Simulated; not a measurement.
**CH₄BrNaSi₂: density, localisation and related maps**

```xyz
9

C     1.8146    0.2826    0.4807
Br    0.4076   -2.6183    2.6270
Na   -1.7248   -1.4868    1.2336
Si    1.0069   -1.1337   -0.4939
Si    0.3665   -3.1781    0.1590
H     1.3372    1.2538    0.2720
H     2.8798    0.3689    0.2079
H     1.7504    0.0726    1.5592
H     1.0940   -0.8719   -1.9699
```

Geometry: B3LYP-D3(BJ)/def2-SVP.

These are results of isolated molecule in a Gaussian basis; Kohn-Sham density functional theory, functional PBE0, not measurements.

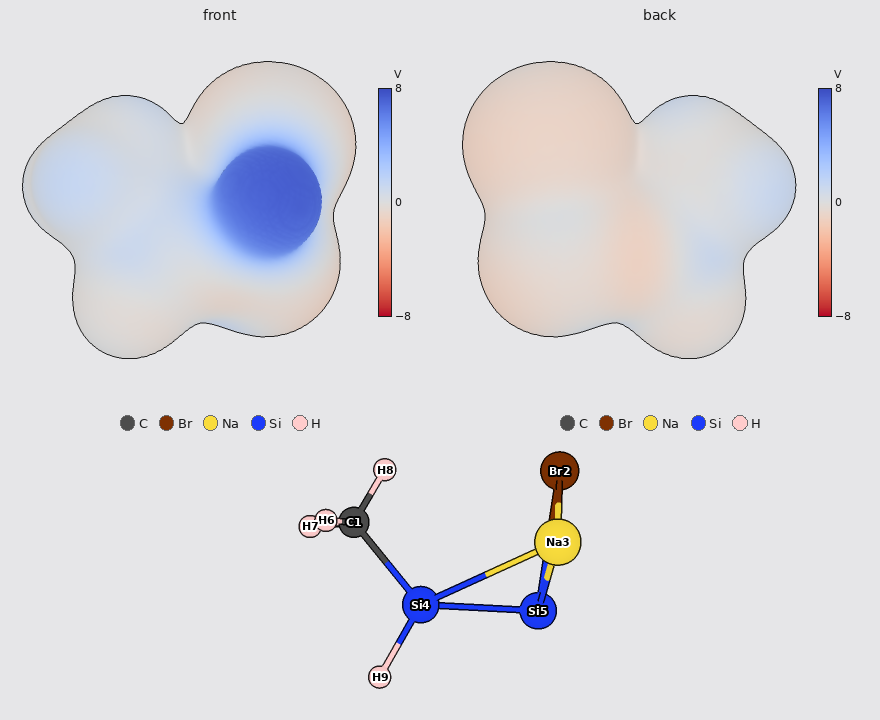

Figure 1. The molecular electrostatic potential painted on the density surface at 0.004 e/bohr³, seen from the front and from behind; the colour scale runs from red (negative) to blue (positive). The bare structure is drawn below in the same view.

Q: Which sites attract a positive test charge, and which a negative one?

A: A positive charge is drawn to the negative regions and a negative charge to the positive ones. The most negative region (about −1.0 V) lies over Br2, the most positive (about +7.2 V) over Na3.

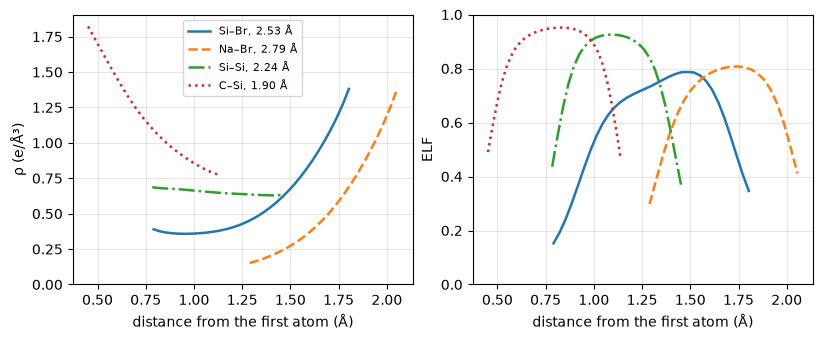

Figure 2. Total electron density and ELF along straight lines between neighbouring atoms. The curves leave out the atomic cores.

Q: Compare the contacts.

A: Si–Br (2.53 Å): ρ is about 0.44 e/Å³ halfway, with its minimum of 0.36 e/Å³ about 0.9 Å from Si; the ELF peaks at about 0.80 between the atoms; a polar covalent bond.
Na–Br (2.79 Å): the density is about 0.2 e/Å³ at the midpoint; the ELF peaks at about 0.80 in the valence shell of Br, 1.0 Å from its nucleus, and falls to about 0.05 next to Na (a largely ionic contact).
Si–Si (2.24 Å): the density is about 0.65 e/Å³ at the midpoint; the ELF peaks at about 0.95 between the atoms (localised, covalent bonding).
C–Si (1.90 Å): the density is about 0.9 e/Å³ at the midpoint; the ELF peaks at about 0.95 between the atoms; a covalent bond.

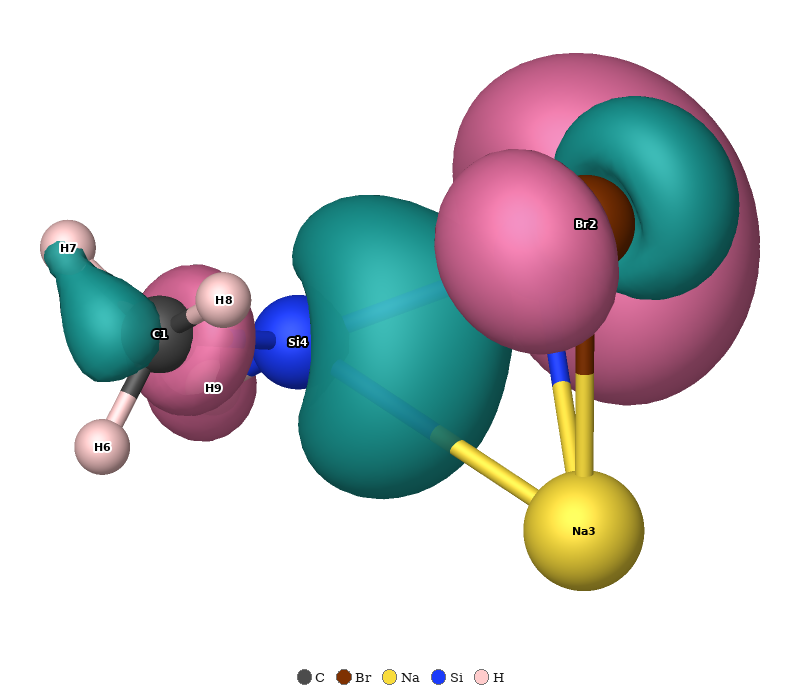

Figure 3. The HOMO−1 at ±0.1 Å⁻³ᐟ² (teal and pink are the two phases), seen from one side.

Q: Describe this orbital and give its energy.

A: It lies mainly on Si5 (about 55 %), Si4 (about 20 %) and Br2 (about 15 %). Its energy is −5.92 eV.

Run time: the run behind this (9 atoms in its input) needed 14 s of wall time on 2 threads of Arm Neoverse V2. Launch command: `dft run input.yaml --threads 2 --pin off --max-ram 4350MiB --events-out events.jsonl --progress --plain --runs-dir runs`. The host was shared, so the time is rough. The program was a development build.
